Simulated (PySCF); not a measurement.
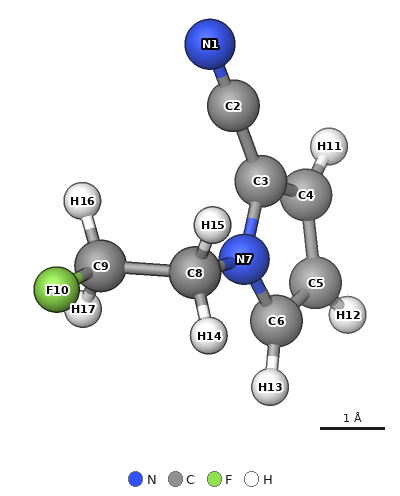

The structure (ball-and-stick view, seen at a tilt; atoms are numbered from 1 in the order of the input). Bond lengths as drawn: C–C 1.38 to 1.53 Å, C–F 1.37 Å, C–H 1.08 to 1.10 Å and C–N 1.15 to 1.45 Å.

**C7H7FN2: NMR shielding calculation**

The run: NMR shielding calculation of C7H7FN2, SMILES N#Cc1cccn1CCF. Method and program: GIAO wB97X-D/cc-pVDZ NMR shielding, non-relativistic, gas phase (PySCF 2.14.0).

The geometry comes from this level: GFN1-xTB. Figures and captions count atoms from 1; the log counts them from 0 in places.

The input
```
{"job": {"xc": "wB97X-D", "basis": "cc-pVDZ", "kind": "nmr", "pop": false}, "charge": 0, "multiplicity": 1}
N     -0.408132     3.166975    -0.367719
C      0.156463     2.171000    -0.230958
C      0.833572     0.948163    -0.074100
C      2.151015     0.602224    -0.324876
C      2.293775    -0.758687    -0.009480
C      1.070403    -1.216948     0.423940
N      0.193762    -0.178813     0.392715
C     -1.215918    -0.248947     0.714882
C     -2.031827    -0.392941    -0.569575
F     -3.328395    -0.630201    -0.214585
H      2.916216     1.265963    -0.691714
H      3.196644    -1.341578    -0.089761
H      0.767194    -2.195830     0.759017
H     -1.390820    -1.115530     1.357162
H     -1.511653     0.658696     1.248366
H     -2.011351     0.524042    -1.167768
H     -1.687947    -1.245557    -1.165457
```

The first line tells a small driver script what to run in PySCF; the rest is the geometry in Å.

Run on 1 CPU thread, shared host.

Command:
```bash
OMP_NUM_THREADS=1 python <driver script> task.json out
```

What the program printed
```
coarse grid: 15152 points
cycle   1  E = -479.9818230675  dE =  2.224e+00  |g| = 7.571e-01  |ddm| = 7.916e+00
cycle   2  E = -479.8699557557  dE =  1.119e-01  |g| = 1.098e+00  |ddm| = 2.435e+00
cycle   3  E = -480.1108332892  dE = -2.409e-01  |g| = 1.074e-01  |ddm| = 1.424e+00
cycle   4  E = -480.1124652845  dE = -1.632e-03  |g| = 7.104e-02  |ddm| = 2.164e-01
cycle   5  E = -480.1134690499  dE = -1.004e-03  |g| = 1.015e-02  |ddm| = 1.036e-01
cycle   6  E = -480.1134897775  dE = -2.073e-05  |g| = 4.544e-03  |ddm| = 2.062e-02
cycle   7  E = -480.1134944088  dE = -4.631e-06  |g| = 1.185e-03  |ddm| = 7.513e-03
final grid: 149648 points
cycle   8  E = -480.1337879167  dE = -1.548e-04  |g| = 8.829e-03  |ddm| = 1.166e-01
cycle   9  E = -480.1337859428  dE =  1.974e-06  |g| = 1.024e-02  |ddm| = 2.630e-02
cycle  10  E = -480.1338045964  dE = -1.865e-05  |g| = 1.004e-03  |ddm| = 1.258e-02
cycle  11  E = -480.1338047177  dE = -1.213e-07  |g| = 8.054e-04  |ddm| = 2.836e-03
cycle  12  E = -480.1338048552  dE = -1.375e-07  |g| = 2.150e-04  |ddm| = 1.209e-03
cycle  13  E = -480.1338048648  dE = -9.645e-09  |g| = 5.075e-05  |ddm| = 3.537e-04
cycle  14  E = -480.1338048655  dE = -7.099e-10  |g| = 2.153e-05  |ddm| = 1.027e-04
```

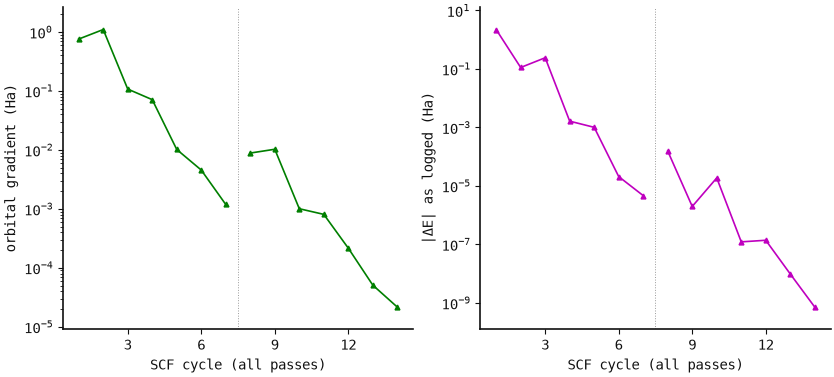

Convergence of the self-consistent field: orbital gradient and size of the energy change against the SCF cycle. The dotted line marks the change from a coarse to the final integration grid. The first 7 cycles use a coarse grid, the final grid takes over at cycle 8, and the field converges after 14 cycles in all.

```
converged SCF energy = -480.1338048655

GIAO shielding tensors (ppm)
atom      isotropic    diamagn.    paramagn.     s11        s22        s33       span
  0 N      -21.759     344.391    -366.151   -191.129   -101.332    227.183    418.312
  1 C       90.476     266.706    -176.231    -14.738     -5.918    292.083    306.820
  2 C       92.089     256.584    -164.494     28.646    103.745    143.877    115.230
  3 C       76.962     253.917    -176.955     -0.199     59.548    171.536    171.735
  4 C       88.594     255.470    -166.876     18.920     71.164    175.698    156.778
  5 C       73.643     259.433    -185.791      6.404     72.209    142.315    135.911
  6 N       98.533     320.469    -221.936      9.973     93.665    191.961    181.988
  7 C      148.784     249.907    -101.123    125.102    139.405    181.845     56.743
  8 C      119.402     247.757    -128.355     86.205     96.104    175.897     89.692
  9 F      429.988     463.982     -33.995    401.691    423.978    464.293     62.602
 10 H       24.884      30.489      -5.605     22.448     24.858     27.345      4.896
 11 H       25.505      29.949      -4.445     22.872     26.148     27.494      4.622
 12 H       25.019      32.904      -7.885     21.726     25.506     27.824      6.098
 13 H       27.919      31.384      -3.465     23.391     28.333     32.034      8.644
 14 H       27.284      32.235      -4.951     23.552     27.659     30.641      7.089
 15 H       26.788      32.302      -5.514     22.278     27.801     30.286      8.008
 16 H       27.555      31.605      -4.050     23.626     28.881     30.157      6.531
```

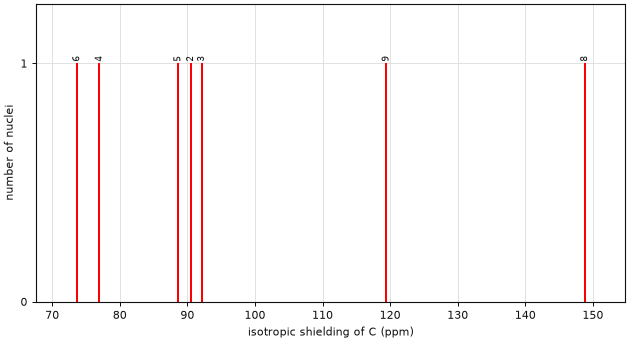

Isotropic shieldings of the carbon nuclei in this fixed geometry, labelled by atom number; shielding grows to the right, so chemical shift grows to the left. The least shielded is C6 (73.6 ppm), the most shielded C8 (148.8 ppm).

Key numbers

| quantity | value |
| --- | --- |
| outcome | converged |
| total energy | −480.133805 hartree |
| HOMO | −8.57 eV |
| LUMO | 1.01 eV |
| dipole moment | 4.12 D |
| isotropic shielding, N | −21.8 to 98.5 ppm |
| isotropic shielding, C | 73.6 to 148.8 ppm |
| isotropic shielding, F | 430.0 ppm |
| isotropic shielding, H | 24.9 to 27.9 ppm |
| wall time | 29 s |
| peak memory | 0.94 GiB |

Hardware used: one thread of Intel Xeon Platinum 8581C. The machine was shared with other jobs.
